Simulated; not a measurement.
**H₂ on a two-dimensional sheet of C of the honeycomb type: bond length against height over the surface**

Method: DFT PBE+D3(BJ), scalar-relativistic, plane waves, PAW.

**1. The structure to begin with**

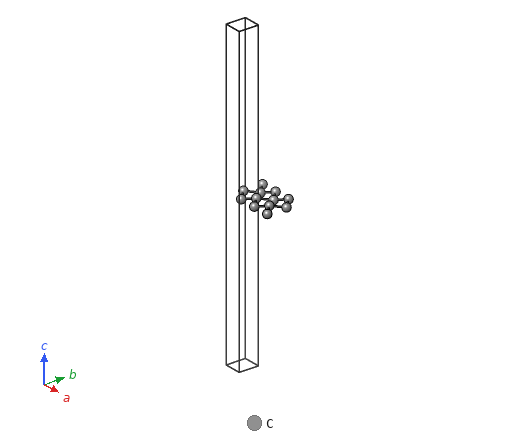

The starting structure, seen slightly off an axis (carbon grey). 3×2×1 cells are drawn. Atoms on the faces are drawn again on the opposite ones.

Coordinates:

```
CELL_PARAMETERS angstrom
2.57953 0.00000 0.00000
-1.28976 2.23393 0.00000
0.00000 0.00000 28.00000
ATOMIC_POSITIONS crystal
C 0.33333 0.66667 0.50543
C 0.66667 0.33333 0.49457
```

**6. Setting up the map**

Atoms count from 1 in the order of the input.

H2 lies flat over one site of a rigid substrate while its bond length and height are varied.

- distance H9-H10: 8 values from 0.650 to 2.650 Å
- height of the H2 axis above the plane of C1: 9 values from 0.45 to 3.60 Å

Nothing else is relaxed. Points are written as (first, second).

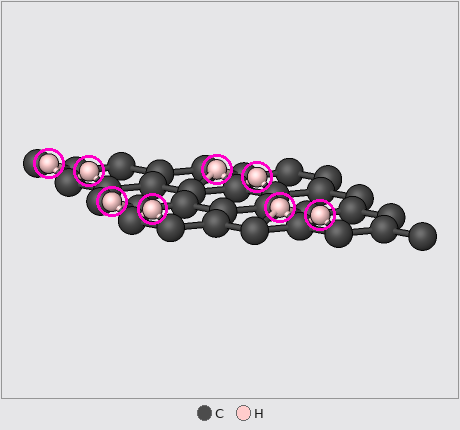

The geometry at (1.495 Å, 0.45 Å). Rings mark the moved atoms.

(The set-up runs are not shown.)

**7. Grid point (1.495 Å, 0.45 Å)**

input.yaml reads:

```yaml
crystal:
  lattice:
    - [4.9314379192, 0.0, 0.0]
    - [-2.4657189596, 4.2707505152, 0.0]
    - [0.0, 0.0, 18.0]
  atoms:
    - { symbol: C, position: [0.1666666667, 0.3333333333, 0.2222222222] }
    - { symbol: C, position: [0.1666666667, 0.8333333333, 0.2222222222] }
    - { symbol: C, position: [0.6666666667, 0.3333333333, 0.2222222222] }
    - { symbol: C, position: [0.6666666667, 0.8333333333, 0.2222222222] }
    - { symbol: C, position: [0.3333333333, 0.1666666667, 0.2222222222] }
    - { symbol: C, position: [0.3333333333, 0.6666666667, 0.2222222222] }
    - { symbol: C, position: [0.8333333333, 0.1666666667, 0.2222222222] }
    - { symbol: C, position: [0.8333333333, 0.6666666667, 0.2222222222] }
    - { symbol: H, position: [0.0791527745, 0.4208472255, 0.2472222222] }
    - { symbol: H, position: [0.2541805588, 0.2458194412, 0.2472222222] }
basis:
  ecutwfc: 420
kpoints:
  mp_grid: { grid: [6, 6, 1] }
hamiltonian:
  xc: pbe
  dispersion: d3bj
scf:
  occupations: { method: gaussian, width: 0.1 }
output:
  forces: true
  eigenvalues: true
efield:
  axis: 3
  dipole_correction: true
  ramp_width: 0.04
```

Started as:

```
$ dft run input.yaml --threads 1 --pin off --max-ram 3072MiB --backend cpu --events-out ev --progress --plain --runs-dir out
```

What time and memory should one allow on 1 thread of Arm Neoverse N1, shared host?

About 21 s, with a peak of 0.47 GiB.
